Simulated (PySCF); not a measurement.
**Run report: C5H9N2 (charge +1), spin–spin coupling calculation**

System: C5H9N2, charge +1.
Method: B3LYP/6-31G indirect spin-spin coupling, non-relativistic, IEF-PCM chloroform (PySCF 2.14.0).

The geometry comes from this level: GFN2-xTB. It belongs to a series of runs on one base structure; here: solvent chloroform; B3LYP/6-31G. Figures and captions count atoms from 1; the log counts them from 0 in places.

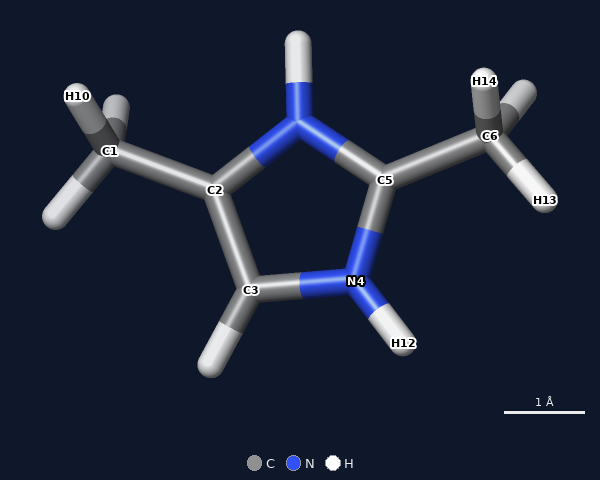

Figure 1. The structure (stick view, seen at a tilt; atoms are numbered from 1 in the order of the input).

Input file
```
{"job": {"kind": "j", "xc": "B3LYP", "basis": "6-31G", "solvent": "chloroform"}, "charge": 1, "multiplicity": 1}
C     -2.536638     0.238007    -0.096257
C     -1.119760    -0.177877    -0.089644
C     -0.536620    -1.408982    -0.112616
N      0.820401    -1.219128    -0.083655
C      1.090647     0.083723    -0.044185
C      2.423799     0.707905     0.005911
N     -0.082173     0.725500    -0.049204
H     -2.746944     0.878313    -0.951639
H     -3.181447    -0.633282    -0.146460
H     -2.776996     0.795777     0.807896
H     -0.979932    -2.382166    -0.148320
H      1.507973    -1.959797    -0.094156
H      3.204384    -0.047227    -0.010655
H      2.533757     1.301935     0.913386
H      2.568501     1.376550    -0.842416
H     -0.196550     1.729693    -0.027901
```

The first line tells a small driver script what to run in PySCF; the rest is the geometry in Å.

Run as:
```bash
OMP_NUM_THREADS=1 python <driver script> task.json out
```

The program's output
```
coarse grid: 13136 points
cycle   1  E = -305.2591534065  dE =  1.495e+00  |g| = 3.683e-01  |ddm| = 3.878e+00
cycle   2  E = -305.2467980378  dE =  1.236e-02  |g| = 4.309e-01  |ddm| = 9.558e-01
cycle   3  E = -305.2952896510  dE = -4.849e-02  |g| = 6.107e-02  |ddm| = 4.879e-01
cycle   4  E = -305.2961332866  dE = -8.436e-04  |g| = 2.598e-02  |ddm| = 9.277e-02
cycle   5  E = -305.2963103450  dE = -1.771e-04  |g| = 4.301e-03  |ddm| = 2.871e-02
cycle   6  E = -305.2963138519  dE = -3.507e-06  |g| = 1.512e-03  |ddm| = 4.240e-03
final grid: 126376 points
cycle   7  E = -305.2379735357  dE = -1.569e-05  |g| = 5.515e-03  |ddm| = 2.286e-02
cycle   8  E = -305.2379738194  dE = -2.837e-07  |g| = 5.511e-03  |ddm| = 1.098e-02
cycle   9  E = -305.2379817283  dE = -7.909e-06  |g| = 7.026e-04  |ddm| = 5.456e-03
cycle  10  E = -305.2379818466  dE = -1.182e-07  |g| = 1.358e-04  |ddm| = 7.576e-04
cycle  11  E = -305.2379818504  dE = -3.817e-09  |g| = 5.873e-05  |ddm| = 1.770e-04
cycle  12  E = -305.2379818512  dE = -8.372e-10  |g| = 8.623e-06  |ddm| = 5.917e-05
```

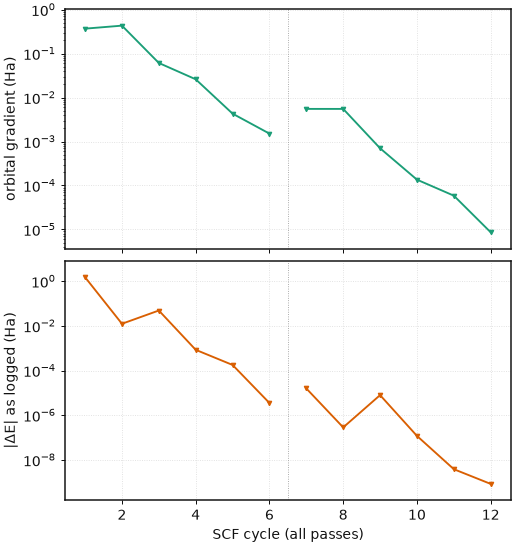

Figure 2. Convergence of the self-consistent field: orbital gradient and size of the energy change against the SCF cycle. The dotted line marks the change from a coarse to the final integration grid. The first 6 cycles use a coarse grid, the final grid takes over at cycle 7, and the field converges after 12 cycles in all.

```
converged SCF energy = -305.2379818512

Indirect spin-spin couplings (Hz)
  i      j    bonds     total        FC       PSO       DSO        SD
  0 C    1 C    1     60.140    60.873    -0.987     0.253         -
  0 C    2 C    2      2.207     2.434    -0.197    -0.030         -
  0 C    3 N    3     -1.111    -1.175     0.035     0.035    -0.006
  0 C    4 C    3      1.822     1.953    -0.044    -0.087         -
  0 C    6 N    2     -0.710    -0.871     0.167     0.001    -0.007
  0 C    7 H    1    152.504   150.683     1.078     0.743         -
  0 C    8 H    1    153.514   151.729     1.052     0.733         -
  0 C    9 H    1    152.405   150.583     1.079     0.743         -
  0 C   10 H    3      1.455     1.550     0.035    -0.130         -
  0 C   13 H    5     -0.338    -0.226     0.077    -0.189         -
  0 C   14 H    5     -0.329    -0.217     0.078    -0.190         -
  0 C   15 H    3      1.156     1.194    -0.006    -0.031         -
  1 C    2 C    1     89.094    95.835    -7.049     0.308         -
  1 C    3 N    2     -1.229    -1.312     0.090    -0.010     0.004
  1 C    4 C    2      1.370     1.638    -0.283     0.015         -
  1 C    5 C    3      1.330     1.481    -0.063    -0.089         -
  1 C    6 N    1    -16.142   -18.626     2.780    -0.136    -0.161
  1 C    7 H    2     -9.794    -9.797     0.007    -0.005         -
  1 C    8 H    2     -4.032    -3.929    -0.103    -0.001         -
  1 C    9 H    2     -9.868    -9.879     0.013    -0.002         -
  1 C   10 H    2      3.902     5.189    -0.921    -0.366         -
  1 C   11 H    3      4.946     5.568     0.087    -0.710         -
  1 C   12 H    4      0.374     0.684     0.049    -0.359         -
  1 C   15 H    2      1.289     2.544    -0.760    -0.495         -
  2 C    3 N    1    -17.140   -19.531     2.608    -0.121    -0.095
  2 C    4 C    2      0.726     1.003    -0.278     0.000         -
  2 C    5 C    3      1.411     1.581    -0.071    -0.099         -
  2 C    6 N    2     -1.819    -1.916     0.061    -0.008     0.044
  2 C    7 H    3      6.918     7.128     0.107    -0.317         -
  2 C    8 H    3      4.277     4.401    -0.224     0.099         -
  2 C    9 H    3      6.837     7.043     0.101    -0.307         -
  2 C   10 H    1    199.615   198.298     0.246     1.071         -
  2 C   11 H    2      1.228     2.477    -0.649    -0.600         -
  2 C   12 H    4     -0.425    -0.148     0.044    -0.321         -
  2 C   13 H    4      0.470     0.737     0.079    -0.346         -
  2 C   14 H    4      0.461     0.731     0.080    -0.350         -
  2 C   15 H    3      4.611     5.238     0.125    -0.753         -
  3 N    4 C    1    -23.250   -26.512     4.069    -0.138    -0.670
  3 N    5 C    2     -0.624    -0.823     0.207     0.010    -0.018
  3 N    6 N    2      1.907     1.838    -0.132     0.003     0.198
  3 N    7 H    4      0.365     0.250    -0.024     0.129     0.010
  3 N    8 H    4      0.170     0.090    -0.024     0.114    -0.010
  3 N    9 H    4      0.400     0.287    -0.024     0.128     0.009
  3 N   10 H    2     -2.438    -2.900     0.341     0.127    -0.006
  3 N   11 H    1    -98.419   -96.480    -1.360    -0.474    -0.104
  3 N   12 H    3     -2.236    -2.358     0.136    -0.049     0.035
  3 N   13 H    3     -2.564    -2.673    -0.024     0.129     0.004
  3 N   14 H    3     -2.667    -2.780    -0.026     0.133     0.006
  3 N   15 H    3     -3.260    -3.550    -0.045     0.311     0.024
  4 C    5 C    1     62.710    63.690    -1.250     0.270         -
  4 C    6 N    1    -22.707   -25.915     3.902    -0.141    -0.553
  4 C    7 H    4      0.209     0.416     0.064    -0.272         -
  4 C    8 H    4      0.191     0.489     0.058    -0.356         -
  4 C    9 H    4      0.230     0.437     0.063    -0.270         -
  4 C   10 H    3      4.715     5.218     0.100    -0.602         -
  4 C   11 H    2      5.318     7.015    -1.136    -0.561         -
  4 C   12 H    2     -5.775    -5.643    -0.147     0.015         -
  4 C   13 H    2     -8.300    -8.343     0.009     0.034         -
  4 C   14 H    2     -8.182    -8.218     0.006     0.030         -
  4 C   15 H    2      5.784     7.423    -1.113    -0.526         -
  5 C    6 N    2     -0.616    -0.825     0.218     0.007    -0.017
  5 C    7 H    5     -0.312    -0.201     0.078    -0.190         -
  5 C    9 H    5     -0.327    -0.215     0.078    -0.190         -
  5 C   11 H    3      1.066     1.190    -0.028    -0.096         -
  5 C   12 H    1    155.077   153.301     1.033     0.743         -
  5 C   13 H    1    154.304   152.528     1.036     0.741         -
  5 C   14 H    1    154.310   152.535     1.035     0.740         -
  5 C   15 H    3      0.967     1.058    -0.023    -0.068         -
  6 N    7 H    3     -1.298    -1.336     0.054    -0.013    -0.003
  6 N    8 H    3     -5.439    -5.545    -0.045     0.172    -0.021
  6 N    9 H    3     -1.220    -1.257     0.050    -0.009    -0.004
  6 N   10 H    3     -3.194    -3.411    -0.035     0.240     0.013
  6 N   11 H    3     -2.865    -3.164    -0.034     0.311     0.022
  6 N   12 H    3     -3.951    -4.091    -0.038     0.182    -0.004
  6 N   13 H    3     -1.603    -1.683     0.070     0.006     0.005
  6 N   14 H    3     -1.582    -1.666     0.073     0.004     0.007
  6 N   15 H    1    -97.151   -95.164    -1.395    -0.501    -0.091
  7 H    8 H    2    -20.388   -18.927     1.063    -2.523         -
  7 H    9 H    2    -23.052   -21.839     1.208    -2.421         -
  7 H   10 H    4     -2.982    -2.199     0.463    -1.246         -
  7 H   11 H    5     -0.764     0.263     0.534    -1.562         -
  7 H   12 H    6     -0.551     0.010     0.352    -0.913         -
  7 H   14 H    6      0.340     0.584     0.114    -0.358         -
  7 H   15 H    4     -0.192    -0.450    -0.273     0.530         -
  8 H    9 H    2    -20.546   -19.101     1.064    -2.509         -
  8 H   10 H    4      0.227    -0.221    -0.369     0.817         -
  8 H   11 H    5     -0.680     0.163     0.466    -1.309         -
  8 H   12 H    6     -0.423     0.154     0.377    -0.954         -
  8 H   13 H    6     -0.566    -0.011     0.353    -0.908         -
  8 H   14 H    6     -0.570    -0.016     0.353    -0.908         -
  8 H   15 H    4     -1.506    -0.373     0.683    -1.815         -
  9 H   10 H    4     -3.057    -2.294     0.449    -1.212         -
  9 H   11 H    5     -0.786     0.236     0.531    -1.553         -
  9 H   12 H    6     -0.548     0.013     0.351    -0.911         -
  9 H   13 H    6      0.372     0.614     0.110    -0.352         -
  9 H   15 H    4     -0.257    -0.466    -0.242     0.451         -
 10 H   11 H    3      2.803     3.521     0.187    -0.905         -
 10 H   12 H    5     -0.489     0.233     0.403    -1.125         -
 10 H   13 H    5     -1.238    -0.340     0.495    -1.393         -
 10 H   14 H    5     -1.200    -0.297     0.499    -1.401         -
 11 H   12 H    4      0.508    -0.256    -0.610     1.374         -
 11 H   13 H    4     -2.154    -1.302     0.451    -1.304         -
 11 H   14 H    4     -2.143    -1.275     0.463    -1.331         -
 11 H   15 H    4      0.354     2.465     0.925    -3.037         -
 12 H   13 H    2    -20.894   -19.466     1.060    -2.488         -
 12 H   14 H    2    -20.843   -19.407     1.057    -2.492         -
 12 H   15 H    4     -1.410    -0.226     0.681    -1.866         -
 13 H   14 H    2    -25.338   -24.170     1.215    -2.383         -
 13 H   15 H    4     -0.974    -1.086    -0.214     0.327         -
 14 H   15 H    4     -0.906    -1.049    -0.234     0.378         -
```

Results in brief

```tsv
quantity	value
outcome	converged
total energy	−305.237982 hartree
HOMO	−7.95 eV
LUMO	−1.42 eV
hardware	1 CPU thread, shared host
wall time	13 s
peak memory	0.57 GiB
```

Notes

Settings noted for this run: solvent chloroform; B3LYP/6-31G.

Hardware used: one thread of Arm Neoverse V1. The machine was shared with other jobs.
